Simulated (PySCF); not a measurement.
## Electronic structure of C5H11FO3Si in real space

Input file:

```
{"job": {"kind": "nmr", "xc": "PBE0", "basis": "pcSseg-1"}, "charge": 0, "multiplicity": 1}
C      3.787761     0.500857    -0.055954
C      2.635218    -0.473606     0.125618
O      1.430988     0.237913     0.215046
Si    -0.038371    -0.342744     0.448723
O     -0.889594     0.929025     0.992056
C     -2.204618     1.125700     0.576865
C     -2.815517    -0.146434    -0.000335
F     -4.124704     0.097663    -0.348241
C     -2.054825    -0.626165    -1.231305
O     -0.709890    -0.867156    -0.945597
H      3.642330     1.077685    -0.964903
H      3.828156     1.185971     0.786038
H      4.726419    -0.041943    -0.122276
H      2.583164    -1.168302    -0.719343
H      2.767472    -1.062086     1.040411
H     -0.090226    -1.433173     1.421828
H     -2.235579     1.914527    -0.185064
H     -2.793159     1.454218     1.441375
H     -2.824115    -0.930616     0.764906
H     -2.126508     0.138912    -2.014386
H     -2.503321    -1.553302    -1.607120
```

Command:

```sh
OMP_NUM_THREADS=1 python probes_run.py task.json out
```

Geometry: GFN2-xTB.

The calculation used PySCF 2.14.0, PBE0/pcSseg-1, SCF density, gas phase, non-relativistic.

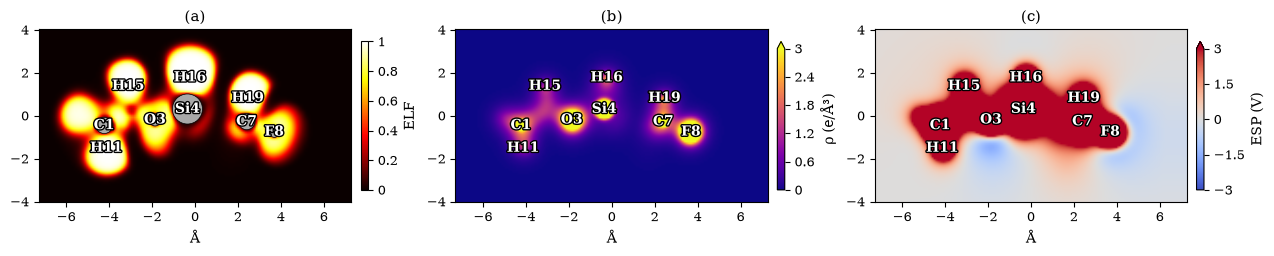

Figure 1. (a) ELF; (b) electron density; (c) molecular electrostatic potential on the plane of atoms F8, C7 and H19. Grey discs cover the atomic cores in the ELF map.

> What do the fields say about this system?

- The plane passes through C, O, Si, F and H nuclei.
- C–F (1.38 Å): ρ is about 2.1 e/Å³ halfway, with its minimum of 1.7 e/Å³ about 0.5 Å from C; the ELF peaks at about 0.85 between the atoms (a shared but strongly polarised pair).
- Si–O (1.60 Å): the density is about 1.3 e/Å³ at the midpoint; the ELF peaks at about 0.85 between the atoms (a short, strongly polar bond).
- C–H (1.09 Å): ρ is about 2 e/Å³ halfway; the ELF climbs to about 1 towards the hydrogen, as it does in any bond to H; a covalent bond by its length.
- Si–H (1.46 Å): ρ at the midpoint is about 0.84 e/Å³; the ELF climbs to about 1 towards the hydrogen.
- The ELF also peaks beside F8 and O3, away from the bonds: lone-pair regions.
- In this plane, outside the dense part of the molecule, the potential is most negative (−1.5 V) near O3.

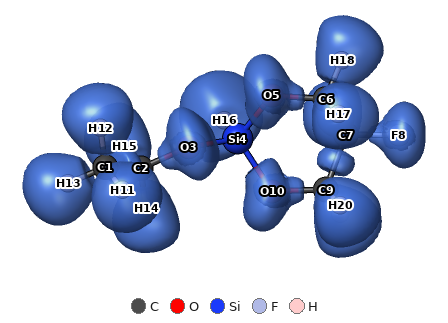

Figure 2. Isosurface of the electron localisation function at 0.75 (blue), seen at an oblique angle. Core shells and regions of very low density are left out.

> Describe the localisation domains.

The ELF exceeds this value in three regions between bonded C–C atoms (shared pairs), eleven regions around hydrogen nuclei, one region on F in which the atom's valence shell and bonds are merged and three regions on O in which the atom's valence shell and bonds are merged. Along the contacts the grid gives the following. C–O (1.39 Å): the ELF peaks at about 0.90 between the atoms: a shared but strongly polarised pair.

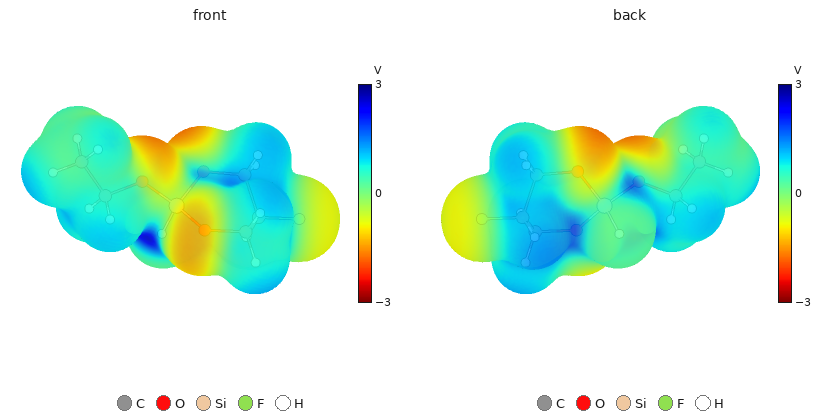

Figure 3. The molecular electrostatic potential painted on the density surface at 0.004 e/bohr³, seen from the front and from behind; the colour scale runs from red (negative) to blue (positive).

> Describe the electrostatic potential map.

The most negative region (about −1.7 V) lies over O3 and O5, the most positive (about +2.1 V) over Si4.

Run time: the PBE0/pcSseg-1 NMR shielding run behind this (21 atoms in its input) took 1.9 min (wall time) on one thread of Arm Neoverse N1, with a peak memory of 1 GiB. The host was shared with other jobs.
